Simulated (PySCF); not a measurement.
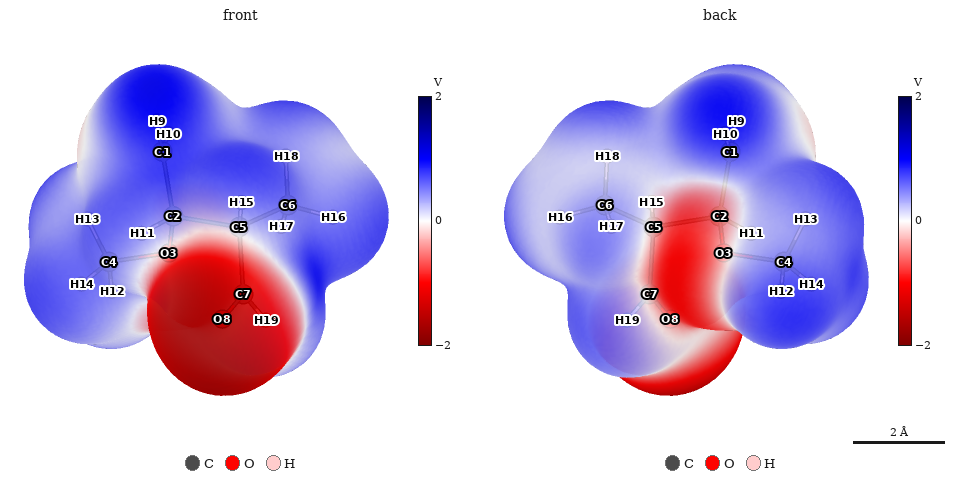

C6H11O2 (doublet). The electrostatic potential painted on the density surface at 0.002 e/bohr³, seen from the front and from behind; the colour scale runs from red (negative) to blue (positive).

Geometry: GFN2-xTB.

Theory: UKS B3LYP, pcH-1 on C H O, non-relativistic, mean-field spin-orbit, GIAO in PySCF.

```json
{"atom": "C", "x (Å)": "0.6100", "y (Å)": "1.6531", "z (Å)": "0.5716"}
{"atom": "C", "x (Å)": "0.3652", "y (Å)": "0.4846", "z (Å)": "-0.2743"}
{"atom": "O", "x (Å)": "0.9585", "y (Å)": "-0.7021", "z (Å)": "0.2143"}
{"atom": "C", "x (Å)": "2.3518", "y (Å)": "-0.7433", "z (Å)": "0.0407"}
{"atom": "C", "x (Å)": "-1.1836", "y (Å)": "0.1863", "z (Å)": "-0.3962"}
{"atom": "C", "x (Å)": "-1.8015", "y (Å)": "-0.0950", "z (Å)": "0.9645"}
{"atom": "C", "x (Å)": "-1.2907", "y (Å)": "-0.9896", "z (Å)": "-1.3256"}
{"atom": "O", "x (Å)": "-1.2301", "y (Å)": "-0.9166", "z (Å)": "-2.5228"}
{"atom": "H", "x (Å)": "0.3593", "y (Å)": "2.6317", "z (Å)": "0.2128"}
{"atom": "H", "x (Å)": "0.8743", "y (Å)": "1.5224", "z (Å)": "1.6026"}
{"atom": "H", "x (Å)": "0.7087", "y (Å)": "0.6784", "z (Å)": "-1.3087"}
{"atom": "H", "x (Å)": "2.6818", "y (Å)": "-1.7035", "z (Å)": "0.4321"}
{"atom": "H", "x (Å)": "2.8500", "y (Å)": "0.0667", "z (Å)": "0.5849"}
{"atom": "H", "x (Å)": "2.6183", "y (Å)": "-0.6703", "z (Å)": "-1.0212"}
{"atom": "H", "x (Å)": "-1.6359", "y (Å)": "1.0629", "z (Å)": "-0.8681"}
{"atom": "H", "x (Å)": "-2.8404", "y (Å)": "-0.3966", "z (Å)": "0.8486"}
{"atom": "H", "x (Å)": "-1.2537", "y (Å)": "-0.8926", "z (Å)": "1.4589"}
{"atom": "H", "x (Å)": "-1.7640", "y (Å)": "0.7945", "z (Å)": "1.5884"}
{"atom": "H", "x (Å)": "-1.3877", "y (Å)": "-1.9619", "z (Å)": "-0.8101"}
```

Q: Describe the electrostatic potential map.

A: The most negative region (about −1.7 V) lies over O8, the most positive (about +1.0 V) over H9. O8 is a likely acceptor of a hydrogen bond.

Timing: the PySCF run behind this (19 atoms in its input) needed 99 s of wall time on one thread of Arm Neoverse V1, with a peak memory of 0.97 GiB. The host was shared with other jobs, which can slow a run.
